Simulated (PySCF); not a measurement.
# C₅H₂F₄O₂: spin–spin coupling calculation

System: C₅H₂F₄O₂.
Method: PBE/def2-SVPD indirect spin-spin coupling, non-relativistic, gas phase (PySCF 2.14.0).

The geometry comes from this level: GFN2-xTB. It belongs to a series of runs on one base structure; here: PBE/def2-SVPD; aux def2-universal-jkfit. Figures and captions count atoms from 1; the log counts them from 0 in places.

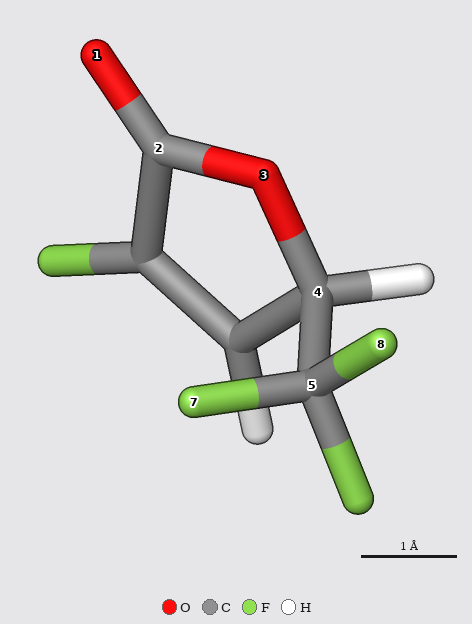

**Figure 1.** The input geometry (stick view, seen at a tilt; atoms are numbered from 1 in the order of the input).

## The input
```
{"job": {"kind": "j", "xc": "PBE", "basis": "def2-SVPD", "scf": {"aux": "def2-universal-jkfit"}}, "charge": 0, "multiplicity": 1}
O      2.562614    -0.165428     1.549101
C      1.665467    -0.133965     0.773208
O      0.556498    -0.924021     0.852803
C     -0.338120    -0.651995    -0.200283
C     -1.670019    -0.128008     0.382001
F     -2.513860     0.191159    -0.607618
F     -1.490121     0.966555     1.118594
F     -2.275888    -1.035251     1.140674
C      0.324584     0.392811    -1.045276
C      1.479337     0.698611    -0.459038
F      2.383524     1.574749    -0.847680
H     -0.565519    -1.580765    -0.741252
H     -0.122885     0.796037    -1.932962
```

The first line tells a small driver script what to run in PySCF; the rest is the geometry in Å.

Machine: 1 CPU thread, shared host.

Launched with:
```bash
OMP_NUM_THREADS=1 python <driver script> task.json out
```

## The program's output
```
final grid: 135616 points
cycle   1  E = -740.0059706328  dE =  2.077e+00  |g| = 1.257e+00  |ddm| = 5.921e+00
cycle   2  E = -738.2646731069  dE =  1.741e+00  |g| = 3.175e+00  |ddm| = 5.638e+00
cycle   3  E = -740.1918860717  dE = -1.927e+00  |g| = 6.777e-01  |ddm| = 5.067e+00
cycle   4  E = -740.2837380612  dE = -9.185e-02  |g| = 2.207e-01  |ddm| = 9.445e-01
cycle   5  E = -740.2908960969  dE = -7.158e-03  |g| = 1.117e-01  |ddm| = 3.972e-01
cycle   6  E = -740.2934606445  dE = -2.565e-03  |g| = 2.739e-02  |ddm| = 1.903e-01
cycle   7  E = -740.2935913707  dE = -1.307e-04  |g| = 1.260e-02  |ddm| = 4.613e-02
cycle   8  E = -740.2936216853  dE = -3.031e-05  |g| = 4.381e-03  |ddm| = 1.970e-02
cycle   9  E = -740.2936259197  dE = -4.234e-06  |g| = 1.430e-03  |ddm| = 8.087e-03
cycle  10  E = -740.2936263383  dE = -4.186e-07  |g| = 4.411e-04  |ddm| = 2.268e-03
cycle  11  E = -740.2936263726  dE = -3.428e-08  |g| = 1.567e-04  |ddm| = 7.060e-04
cycle  12  E = -740.2936263768  dE = -4.186e-09  |g| = 5.305e-05  |ddm| = 2.593e-04
cycle  13  E = -740.2936263770  dE = -2.203e-10  |g| = 3.691e-05  |ddm| = 8.036e-05
cycle  14  E = -740.2936263772  dE = -2.601e-10  |g| = 2.760e-06  |ddm| = 4.630e-05
converged SCF energy = -740.2936263772

Indirect spin-spin couplings (Hz)
  i      j    bonds     total        FC       PSO       DSO        SD
  0 O    5 F    5     -0.318    -0.474    -0.135     0.161     0.130
  0 O    7 F    5     -0.691    -0.297    -0.327     0.107    -0.173
  0 O   10 F    3      0.626     2.373    -2.602     0.045     0.811
  0 O   11 H    4     -1.995    -2.233     0.015     0.223         -
  0 O   12 H    4      0.260    -0.091     0.097     0.255         -
  1 C    5 F    4      1.829     1.865     0.245    -0.213    -0.068
  1 C   10 F    2     59.147    62.830    -4.826     0.121     1.023
  1 C   11 H    3      1.656     1.814     0.087    -0.245         -
  1 C   12 H    3     10.801    11.061     0.096    -0.356         -
  2 O    5 F    3      0.254     0.034     0.883     0.151    -0.815
  2 O    6 F    3      3.434     2.176     1.361    -0.114     0.012
  2 O    7 F    3      3.351     2.580     0.840    -0.114     0.044
  2 O   10 F    3      7.320     4.709     2.603     0.183    -0.175
  2 O   11 H    2     -7.073    -6.699    -0.314    -0.060         -
  2 O   12 H    3      1.092     0.648     0.195     0.249         -
  3 C    5 F    2     84.213    87.132    -3.087     0.267    -0.099
  3 C    6 F    2     63.746    63.743    -1.498     0.244     1.256
  3 C    7 F    2     64.762    65.653    -2.201     0.226     1.083
  3 C   10 F    3     15.956    18.811    -2.736    -0.256     0.138
  3 C   11 H    1    194.178   193.110    -0.465     1.533         -
  3 C   12 H    2      4.707     4.883    -0.184     0.008         -
  4 C    5 F    1   -483.148  -461.947   -28.639     1.563     5.874
  4 C    6 F    1   -491.647  -465.418   -32.790     1.609     4.953
  4 C    7 F    1   -500.737  -474.382   -32.673     1.565     4.754
  4 C   10 F    4      9.431     9.083     0.315    -0.127     0.160
  4 C   11 H    2     -9.840   -10.051    -0.304     0.514         -
  4 C   12 H    3      1.338     1.272    -0.154     0.221         -
  5 F    6 F    2    237.035   220.366   -21.030    -0.043    37.743
  5 F    7 F    2    242.764   229.910   -25.012    -0.145    38.012
  5 F    8 C    3      2.367     2.779    -0.669     0.233     0.024
  5 F    9 C    4      0.180     0.029     0.220    -0.114     0.045
  5 F   10 F    5      0.557    -0.307     0.956    -0.628     0.537
  5 F   11 H    3     -1.843    -1.569    -0.200     0.406    -0.480
  5 F   12 H    4      2.336     2.510    -1.222     1.158    -0.110
  6 F    7 F    2    205.429   213.836   -42.767    -0.073    34.433
  6 F    8 C    3      0.732     0.945    -0.587     0.225     0.149
  6 F    9 C    4      1.308     1.572    -0.356     0.186    -0.093
  6 F   11 H    3     16.073    16.950     0.900    -1.871     0.095
  7 F    8 C    3      8.212     8.228     0.240    -0.267     0.011
  7 F    9 C    4      8.022     7.860     0.348    -0.225     0.040
  7 F   10 F    5      6.316     6.923     2.057    -0.999    -1.665
  7 F   11 H    3      2.028     2.019    -0.115     0.537    -0.414
  7 F   12 H    4     -1.289    -0.534     0.566    -1.290    -0.032
  8 C   10 F    2     42.518    54.501   -21.313    -0.169     9.498
  8 C   11 H    2     -8.081    -7.978    -0.199     0.097         -
  8 C   12 H    1    222.498   221.679    -0.341     1.161         -
  9 C   10 F    1   -509.809  -490.084   -18.837     1.076    -1.964
  9 C   11 H    3      5.505     5.657     0.041    -0.193         -
  9 C   12 H    2     -3.614    -2.388    -0.972    -0.253         -
 10 F   11 H    4      7.452     8.595     0.264    -1.266    -0.142
 10 F   12 H    3     -3.661     1.005    -3.675    -0.469    -0.522
 11 H   12 H    3      2.001     2.038     0.269    -0.306         -
```

## Results in brief

- outcome: converged
- total energy: −740.293626 hartree
- HOMO: −7.32 eV
- LUMO: −3.07 eV
- dipole moment: 3.89 D
- wall time: 68 s
- peak memory: 0.74 GiB

Settings chosen away from the usual ones: PBE/def2-SVPD; aux def2-universal-jkfit.

Hardware used: one thread of Arm Neoverse V1. The machine was shared with other jobs.
